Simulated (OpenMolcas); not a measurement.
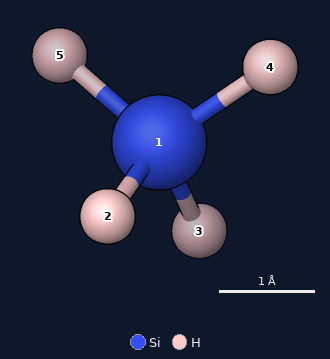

*The structure as given in the input (ball-and-stick view, seen at a tilt; atoms are numbered from 1 in the order of the input).*

Bond lengths as drawn: H–Si 1.48 Å.

**SiH$_{4}$: energy and gradient calculation**

System: SiH$_{4}$, SMILES [SiH4].
Method: HF/STO-3G, RHF (OpenMolcas 26.06).

The geometry comes from this level: PBE0-D4/def2-TZVP.

Log:
```
--- Start Module: gateway ---

                                              &GATEWAY

                       available to each process: 1.9 GB of memory, 1 thread

 Basis Set     1 Label: SI.STO-3G....
 Basis set is read from library:.
 basistype.tbl is not found

 Basis Set     2 Label: H.STO-3G....
 Basis set is read from library:.
 basistype.tbl is not found

++    Symmetry information:
      ---------------------

                    Character Table for C1

                             E
                    a        1  x, y, xy, Rz, z, xz, Ry, yz, Rx, I
--

++    Basis set information:
      ----------------------

      Basis set label: SI.STO-3G.........

      Electronic valence basis set:
      ------------------
      Associated Effective Charge  14.000000 au
      Associated Actual Charge     14.000000 au
      Nuclear Model: Point charge

      Shell  nPrim  nBasis  Cartesian Spherical Contaminant
         s       9       3        X
         p       6       2        X

      Basis set label: H.STO-3G.........

      Electronic valence basis set:
      ------------------
      Associated Effective Charge   1.000000 au
      Associated Actual Charge      1.000000 au
      Nuclear Model: Point charge

      Shell  nPrim  nBasis  Cartesian Spherical Contaminant
         s       3       1        X
--

++    Molecular structure info:
      -------------------------

                    ************************************************
                    **** Cartesian Coordinates / bohr, angstrom ****
                    ************************************************

     Center  Label                x              y              z                     x              y              z
        1      SI1              0.000000       0.000000      -0.000189              0.000000       0.000000      -0.000100
        2      H2               1.828499      -1.300887       1.683557              0.967600      -0.688400       0.890900
        3      H3              -2.515225       0.084849       1.239660             -1.331000       0.044900       0.656000
        4      H4              -0.198610      -1.398964      -2.423763             -0.105100      -0.740300      -1.282600
        5      H5               0.885337       2.615003      -0.499266              0.468500       1.383800      -0.264200

                    ***************************************
                    *    InterNuclear Distances / bohr    *
                    ***************************************

               1 SI1           2 H2            3 H3            4 H4            5 H5
    1 SI1      0.000000
    2 H2       2.805480        0.000000
    3 H3       2.805492        4.580966        0.000000
    4 H4       2.805398        4.581361        4.581384        0.000000
    5 H5       2.805555        4.581317        4.581415        4.581546        0.000000

                    *******************************************
                    *    InterNuclear Distances / angstrom    *
                    *******************************************

               1 SI1           2 H2            3 H3            4 H4            5 H5
    1 SI1      0.000000
    2 H2       1.484596        0.000000
    3 H3       1.484602        2.424143        0.000000
    4 H4       1.484553        2.424352        2.424364        0.000000
    5 H5       1.484636        2.424329        2.424381        2.424450        0.000000

                    **************************************
                    *    Valence Bond Angles / degree    *
                    **************************************
                          Atom centers                 Phi
                      2 H2       1 SI1      3 H3       109.46
                      2 H2       1 SI1      4 H4       109.47
                      2 H2       1 SI1      5 H5       109.47
                      3 H3       1 SI1      4 H4       109.48
                      3 H3       1 SI1      5 H5       109.47
                      4 H4       1 SI1      5 H5       109.48
--

            Nuclear Potential Energy             21.27058826 au

--- Stop Module: gateway /rc=_RC_ALL_IS_WELL_ ---

--- Start Module: seward ---

                                              &SEWARD

                       available to each process: 1.9 GB of memory, 1 thread

               SEWARD will generate:
                  Multipole Moment integrals up to order  2
                  Kinetic Energy integrals
                  Nuclear Attraction integrals (point charge)
                  One-Electron Hamiltonian integrals
                  Velocity integrals
                  Orbital angular momentum around (  0.0000  -0.0000  -0.0002 )
                  Velocity quadrupole around (  0.0000  -0.0000  -0.0002 )
                  Two-Electron Repulsion integrals

                   Integrals are discarded if absolute value <: 1.00E-14
                   Integral cutoff threshold is set to       <: 1.00E-16

            Nuclear Potential Energy             21.27058826 au

      Basis set specifications :
      Symmetry species         a
      Basis functions           13

--- Stop Module: seward /rc=_RC_ALL_IS_WELL_ ---

--- Start Module: scf ---

                                                &SCF

                       available to each process: 1.9 GB of memory, 1 thread

++    Input section:
      --------------

      Header of the integral files:

      Cartesian coordinates in angstrom:
      -----------------------------------------------------
      No.  Label        X            Y            Z
      -----------------------------------------------------
       1   SI1        0.00000000   0.00000000  -0.00010000
       2   H2         0.96760000  -0.68840000   0.89090000
       3   H3        -1.33100000   0.04490000   0.65600000
       4   H4        -0.10510000  -0.74030000  -1.28260000
       5   H5         0.46850000   1.38380000  -0.26420000
      -----------------------------------------------------
      Nuclear repulsion energy =   21.27058826
--

++    Orbital specifications:
      -----------------------

      Symmetry species               1
                                     a
      Frozen orbitals                0
      Occupied orbitals              9
      Secondary orbitals             4
      Deleted orbitals               0
      Total number of orbitals      13
      Number of basis functions     13
--

      Molecular charge                           0.000

++    Optimization specifications:
      ----------------------------

      SCF Algorithm: Conventional
      Minimized density differences are used
      Number of density matrices in core                 5
      Maximum number of NDDO SCF iterations            400
      Maximum number of HF SCF iterations              400
      Threshold for SCF energy change             1.00E-10
      Threshold for density matrix                1.00E-07
      Threshold for Fock matrix                   1.00E-07
      Threshold for linear dependence             1.00E-09
      Threshold at which DIIS is turned on        1.50E-01
      Maximum depth in the DIIS procedure                5
      Maximum depth in the BFGS Hessian update          30
      Threshold at which QNR/C2DIIS is turned on  7.50E-02
      Threshold for Norm(delta) (QNR/C2DIIS)      1.00E-05
      All orbitals punched on: SCFORB
--

      Input vectors read from INPORB
      Orbital file label: *Guess orbitals

++ Convergence information
                                   SCF        iterations: Energy and convergence statistics

Iter     Tot. SCF        One-elec.       Two-elec.     Energy      Max Dij or  Max Fij      DNorm      TNorm      AccCon     Time
         Energy          Energy          Energy        Change      Delta Norm                                                in Sec.
   1  -287.840689576  -441.311409214   132.200131373   0.00E+00    1.61E-01*   1.01E-01*    6.04E+00   5.47E+01   None         0.
   2  -287.908792121  -442.796435342   133.617054957  -6.81E-02*   5.94E-03*   1.34E-02*    6.60E-01   5.50E+01   EDIIS        0.
   3  -287.909067823  -442.731259604   133.551603516  -2.76E-04*   7.64E-04*   5.46E-04*    3.12E-02   5.50E+01   c2DIIS       0.
   4  -287.909069064  -442.736442498   133.556785169  -1.24E-06*   4.01E-05*   4.28E-05*    9.72E-04   5.50E+01   QNRc2DIIS    0.
   5  -287.909069070  -442.736007200   133.556349865  -5.79E-09*   9.57E-06    9.27E-06*    7.49E-05   5.50E+01   QNRc2DIIS    0.
   6  -287.909069070  -442.736027128   133.556369793  -1.96E-10*   8.74E-07    7.81E-07*    2.93E-06   5.50E+01   QNRc2DIIS    0.
   7  -287.909069070  -442.736032126   133.556374791  -2.10E-12    6.68E-08    6.06E-08     2.82E-03   5.50E+01   QNRc2DIIS    0.

       Convergence after   7 Iterations
--

 *****************************************************************************************************************************
 *                                             SCF/KS-DFT Program, Final results                                             *
 *                                                       Final Results                                                       *
 *****************************************************************************************************************************

::    Total SCF energy                               -287.9090690703
      One-electron energy                            -442.7360321259
      Two-electron energy                             133.5563747909
      Nuclear repulsion energy                         21.2705882647
      Kinetic energy (interpolated)                   283.7198021166
      Virial theorem                                    1.0147655078
      Total spin, S(S+1)                                0.0000000000
      Total spin, S                                     0.0000000000
      Max non-diagonal density matrix element           0.0000000983
      Max non-diagonal Fock matrix element              0.0000000134

      All orbitals with orbital energies smaller than  E(LUMO)+0.5 are printed

++    Molecular orbitals:
      -------------------

      Title: SCF orbitals

      Molecular orbitals for symmetry species 1: a

      Basis set list:
        1 SI1    1s                  8 SI1    2pz
        2 SI1    1s                  9 SI1    2pz
        3 SI1    1s                 10 H2     1s
        4 SI1    2px                11 H3     1s
        5 SI1    2px                12 H4     1s
        6 SI1    2py                13 H5     1s
        7 SI1    2py

  Index Energy  Occupation Coefficients ...

    1  -67.9712    2.0000          1 SI1    1s     ( 0.994),

    2   -5.9541    2.0000          2 SI1    1s     ( 1.038),

    3   -3.9795    2.0000          8 SI1    2pz    ( 0.900),

    4   -3.9795    2.0000          4 SI1    2px    ( 0.879),

    5   -3.9795    2.0000          6 SI1    2py    ( 0.809),

    6   -0.6869    2.0000          3 SI1    1s     ( 0.641),

    7   -0.4204    2.0000          9 SI1    2pz    ( 0.398),    12 H4     1s     (-0.612),

    8   -0.4203    2.0000          7 SI1    2py    ( 0.355),    11 H3     1s     (-0.344),    13 H5     1s     ( 0.573),

    9   -0.4203    2.0000          5 SI1    2px    ( 0.417),    10 H2     1s     ( 0.528),    11 H3     1s     (-0.465),

   10    0.5163    0.0000          3 SI1    1s     (-1.314),

   11    0.5506    0.0000          5 SI1    2px    ( 1.035),    10 H2     1s     (-0.748),    11 H3     1s     ( 0.664),

   12    0.5506    0.0000          5 SI1    2px    ( 0.489),     7 SI1    2py    ( 0.923),     9 SI1    2pz    (-0.474),    11 H3     1s     ( 0.471),
                                  13 H5     1s     (-0.834),

   13    0.5507    0.0000          9 SI1    2pz    ( 1.033),    12 H4     1s     ( 0.868),

--

++    Molecular charges:
      ------------------

      Mulliken charges per centre and basis function type
      ---------------------------------------------------

                SI1     H2      H3      H4      H5
      1s       5.1786  1.1552  1.1552  1.1552  1.1552
      2px      2.7335  0.0000  0.0000  0.0000  0.0000
      2pz      2.7335  0.0000  0.0000  0.0000  0.0000
      2py      2.7335  0.0000  0.0000  0.0000  0.0000
      Total   13.3792  1.1552  1.1552  1.1552  1.1552

      N-E      0.6208 -0.1552 -0.1552 -0.1552 -0.1552

      Total electronic charge=   18.000000

      Total            charge=   -0.000000
--

++    Molecular properties:
      ---------------------

      Charge (e):
                      =   -0.0000
      Dipole Moment (debye):
      Origin of the operator (angstrom)=    0.0000   -0.0000   -0.0001
                   X=  7.2739E-06               Y=  4.3176E-05               Z= -6.4540E-04           Total=  6.4688E-04
      Quadrupole Moment (debye*angstrom):
      Origin of the operator (angstrom)=    0.0000   -0.0000   -0.0001
                  XX= -1.4868E+01              XY= -4.6311E-05              XZ=  2.3397E-05              YY= -1.4868E+01
                  YZ=  5.1177E-05              ZZ= -1.4868E+01
      In traceless form (debye*angstrom)
                  XX=  7.2260E-05              XY= -6.9467E-05              XZ=  3.5096E-05              YY=  3.6369E-05
                  YZ=  7.6765E-05              ZZ= -1.0863E-04
--

--- Stop Module: scf /rc=_RC_ALL_IS_WELL_ ---

--- Start Module: alaska ---

                                              &ALASKA

                       available to each process: 1.9 GB of memory, 1 thread

                     Threshold for contributions to the gradient: 1.000E-07

                    ********************************************
                    * Symmetry Adapted Cartesian Displacements *
                    ********************************************

           Irreducible representation : a
           Basis function(s) of irrep: x, y, xy, Rz, z, xz, Ry, yz, Rx, I

 Basis Label        Type   Center Phase
   1   SI1          x         1     1
   2   SI1          y         1     1
   3   SI1          z         1     1
   4   H2           x         2     1
   5   H2           y         2     1
   6   H2           z         2     1
   7   H3           x         3     1
   8   H3           y         3     1
   9   H3           z         3     1
  10   H4           x         4     1
  11   H4           y         4     1
  12   H4           z         4     1
  13   H5           x         5     1
  14   H5           y         5     1
  15   H5           z         5     1

                     No automatic utilization of translational and rotational invariance of the energy is employed.

 Conventional ERI gradients!

 **************************************************
 *              Molecular gradients               *
 **************************************************

  Irreducible representation: a
 ------------------------------------------------------------------------------------------
                              X                       Y                       Z
 ------------------------------------------------------------------------------------------
  SI1              -3.55750090015297E-06   -2.11261215844421E-05   -6.11688672095179E-05
  H2                2.15544283151643E-02   -1.53383667545526E-02    1.98673828677665E-02
  H3               -2.96576930238870E-02    9.95910828188909E-04    1.46361747684136E-02
  H4               -2.34195206747273E-03   -1.64935231621828E-02   -2.85633604741493E-02
  H5                1.04487742770998E-02    3.08571052101287E-02   -5.87902829482156E-03
 ------------------------------------------------------------------------------------------

--- Stop Module: alaska /rc=_RC_ALL_IS_WELL_ ---

.##################.
.# Happy landing! #.
.##################.

    Timing: Wall=1.48 User=1.09 System=0.38
```

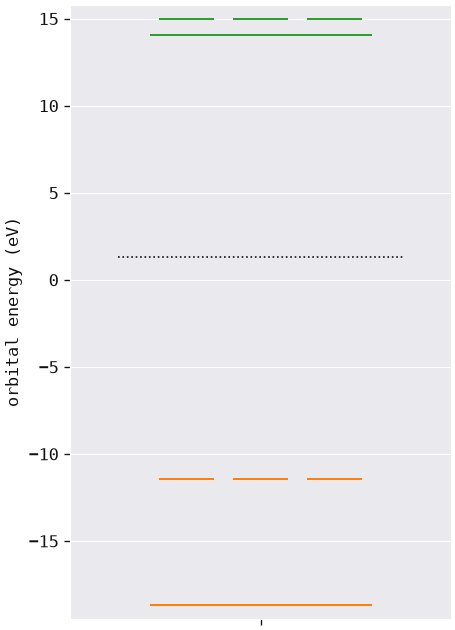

*Orbital energies near the frontier; the dotted line parts filled from empty levels, and levels within 0.02 eV of each other stand side by side.*

Highest filled −11.44 eV, lowest empty 14.05 eV, 25.49 eV apart.

The run was set up as follows.

Input file:
```
* H4Si Hartree-Fock

&GATEWAY
 BasLib=$CurrDir
 BasisSet
 Si.STO-3G....
 Si1 0.000000 0.000000 -0.000100 angstrom
 End of Basis
 BasisSet
 H.STO-3G....
 H2 0.967600 -0.688400 0.890900 angstrom
 H3 -1.331000 0.044900 0.656000 angstrom
 H4 -0.105100 -0.740300 -1.282600 angstrom
 H5 0.468500 1.383800 -0.264200 angstrom
 End of Basis

&SEWARD

&SCF
 Thresholds=1e-10 1e-07 1e-07 1e-05
 PrOrbitals=1 2

&ALASKA
```

Command:
```bash
export MOLCAS_MEM=1860
pymolcas test.inp > test.log
```

Key numbers:

| quantity | value |
| --- | --- |
| outcome | converged |
| total energy | −287.909069 hartree |
| basis functions | 13 |
| largest force | 1.702 eV/Å |
| HOMO | −11.44 eV |
| LUMO | 14.05 eV |
| dipole moment | 0.00 debye |
| hardware | 1 thread of Arm Neoverse V1, 24 GiB of memory available, shared host |
| wall time | 1.7 s |
| peak memory | 0.37 GiB |
